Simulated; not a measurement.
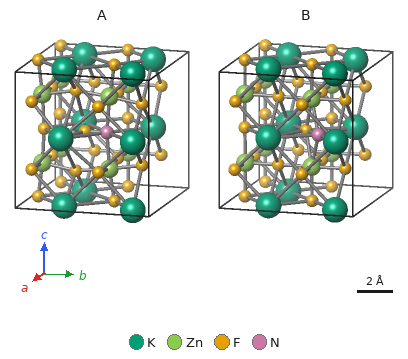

Two geometries of a defect cell of composition K8Zn8F24N (cell charge +1), drawn at one scale. One is the start of a relaxation, the other its converged end. The picture is a ball-and-stick view of the cell of the calculation (origin shifted), seen slightly off an axis.

The calculation used DFT, PBEsol, PAW, plane waves. Settings: plane-wave cutoff 420 eV; k-point mesh 1 × 1 × 1; mesh shifted by (0.25, 0.25, 0.25); collinear spin; atoms relaxed in a fixed cell; force threshold 0.03 eV/Å; at most 80 steps.

Q: Which one is relaxed?

A: Structure A is the relaxed one. After 10 geometry steps the energy has fallen by 2.316 eV per cell of the calculation. Largest force component: 2.5 eV/Å at the start, 0.028 eV/Å at the end. The atom that moves furthest is an F atom (1.01 Å along [1 −2 0]). By element the largest moves are F 1.01 Å, N 0.79 Å, K 0.37 Å, Zn 0.17 Å. The cell doesn't change. Near-neighbour distances that change, for instance: F–K 2.976 → 4.081 Å, K–N 2.117 → 3.019 Å, K–K 4.062 → 3.389 Å, F–K 2.860 → 3.372 Å. Bond angles that change, for instance: K–F–N 178.1° → 108.7°, K–N–F 76.7° → 135.8°, K–N–F 178.5° → 137.2°.

Limits of the set-up: the periodic images lie only 8.1 Å apart, so the values are limited by the cell's size; the cell is charged, on a uniform background, and energies carry no finite-size correction.

Time and hardware: the PBEsol relaxation behind this (41 atoms in its input) took 78 s on 7 threads of Arm Neoverse V2. Launch command: `dft run in.yaml --threads 7 --pin off --max-ram 13300MiB --runs-dir r --events-out ev --progress --plain`. The host was shared with other jobs. The program was a development build.
